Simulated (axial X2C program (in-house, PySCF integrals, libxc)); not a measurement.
**Relativistic diatomic calculation for HsC⁺**

HsC⁺, single determinant with Ω = 3/2. Computed at this level: PBE0, two-component X2C with atomic mean-field Coulomb and Gaunt terms, Hs dyall-cv3z, C dyall-v3z (cores contracted) (axial X2C program (in-house, PySCF integrals, libxc)).

**The program's output**
```
two-component X2C + atomic mean field  PBE0
basis functions 263  fitting functions 1197  grid points 5078
iter        total energy     max residual
   1     -42814.088247021     3.95e-06
   2     -42814.088247023     5.33e-06
   3     -42814.088247024     5.94e-06
converged
one-electron -57962.42377431  Coulomb 15683.42252504  exact exchange -164.92180742  xc functional -508.55466735  nuclear repulsion 192.96951754  atomic mean-field constant -54.58004052
```

**The points of the curve**

```tsv
R (Å)	E (hartree)	dipole (D; origin at the first atom, positive when the second is positive)	highest filled (eV)	lowest empty (eV)
1.670	−42814.079832	−1.69	−14.63	−11.78
1.724	−42814.086432	−1.56	−14.57	−11.74
1.777	−42814.088247	−1.38	−14.60	−11.67
1.839	−42814.085614	−1.15	−14.66	−11.57
1.901	−42814.079151	−0.92	−14.69	−11.46
```

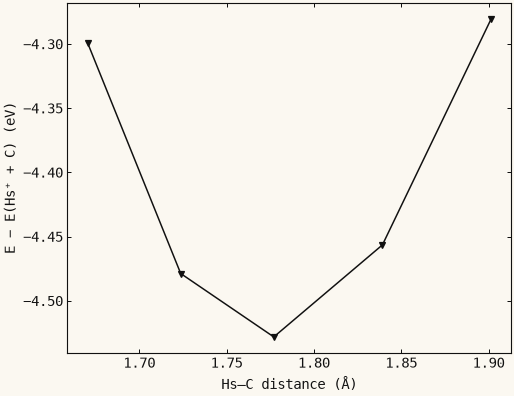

*Energy at 5 bond lengths, for one set of occupations held fixed; the line joins the points.*

A polynomial of degree 3 through 5 points gives rₑ = 1.774 Å, ωₑ = 930.2 cm⁻¹ and Bₑ = 0.4665 cm⁻¹. The minimum lies 4.53 eV below Hs⁺ + C, each computed as one determinant at the same level.

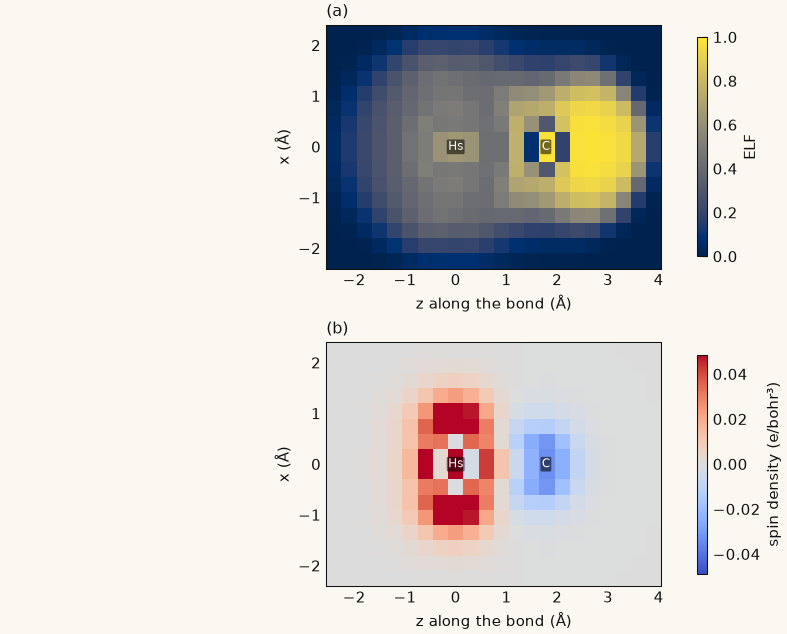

*(a) electron localisation function; (b) spin density, in a plane that holds the axis, at 1.78 Å, on points 0.3 Å apart (one half computed, the other mirrored); the structure near the nuclei is finer than these points.*

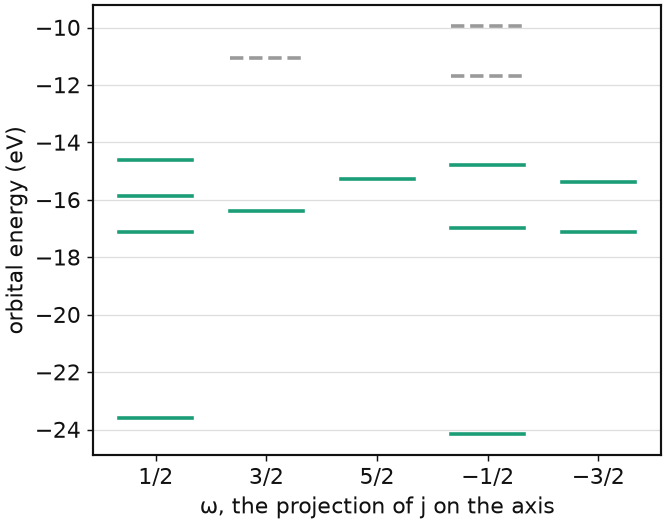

*Orbital energies near the frontier at 1.78 Å, filled (solid) and empty (dashed).*

The highest filled spinor (1/2; 43 % C p, 17 % C s) lies at −14.60 eV, the lowest empty one (−1/2; 51 % Hs s, 34 % Hs d) at −11.67 eV.

**Input**
```
{"zs": [108, 6], "q": 1, "bas": ["dyall-cv3z", "dyall-v3z"], "levels": ["PBE0", "HF", "PW91"], "cc": true, "r0": 1.92, "thr": -2.0, "nmax": 90, "npts": 10, "nst": 2, "ntry": 6}
```

The line is the task of a batch: nuclear charges, charge, bases, the levels to run, a first guess of the distance and further settings. This report covers PBE0 with spin-orbit coupling. The log is that of the reference distance 1.777 Å, started from orbitals converged before.

Launched within a batch (the task file carries these settings):
```bash
python <driver script> task.json out
```

**Summary**

| quantity | value |
| --- | --- |
| outcome | converged |
| bond length rₑ | 1.774 Å |
| ωₑ | 930.2 cm⁻¹ |
| energy at the minimum | −42814.08824 hartree |
| depth below the fragments | 4.53 eV |
| hardware | 1 thread of Arm Neoverse V1, 24 GiB of memory available, shared host |
| wall time | 9.1 s |

**Remarks**

Caveats: 5 of the 10 points asked for were kept.
